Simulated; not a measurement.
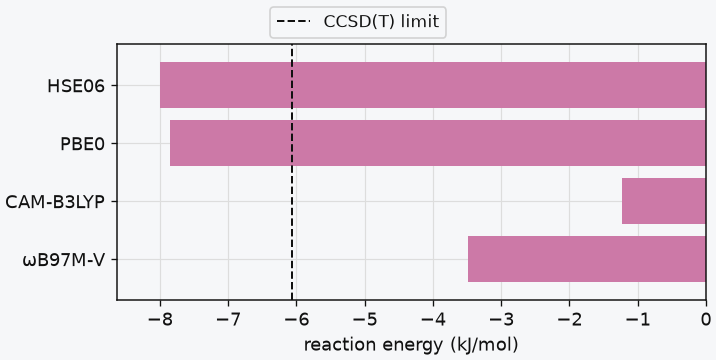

Electronic reaction energy of Si₂H₅OF (F[SiH2]O[SiH3]) + B₂SiH₅F (BB[SiH2]F) → BSi₂H₆F (F[SiH2]B[SiH3]) + BSiH₄OF (BO[SiH2]F) (SMILES in brackets) at several levels (functionals in def2-TZVPP unless a basis is named), isolated molecules at PBE0-D4 triple-zeta geometries, minima by their frequencies, no zero-point or thermal terms. The line is frozen-core CCSD(T) at the basis limit (MP2 extrapolated from triple and quadruple zeta, plus CCSD(T) less MP2 in a smaller set). No dispersion term is added to HSE06, PBE0 and CAM-B3LYP.

What range do the values span, the line included?

Answer. From −8.0 kJ/mol (HSE06) to −1.2 kJ/mol (CAM-B3LYP).

Give the values.

Answer.
| level | kJ/mol | less CCSD(T) limit |
| --- | --- | --- |
| HSE06 | −8.0 | −1.9 |
| PBE0 | −7.9 | −1.8 |
| CAM-B3LYP | −1.2 | 4.8 |
| ωB97M-V | −3.5 | 2.6 |
| CCSD(T) limit | −6.1 | 0.0 |

Caveats: one conformer of each flexible molecule.
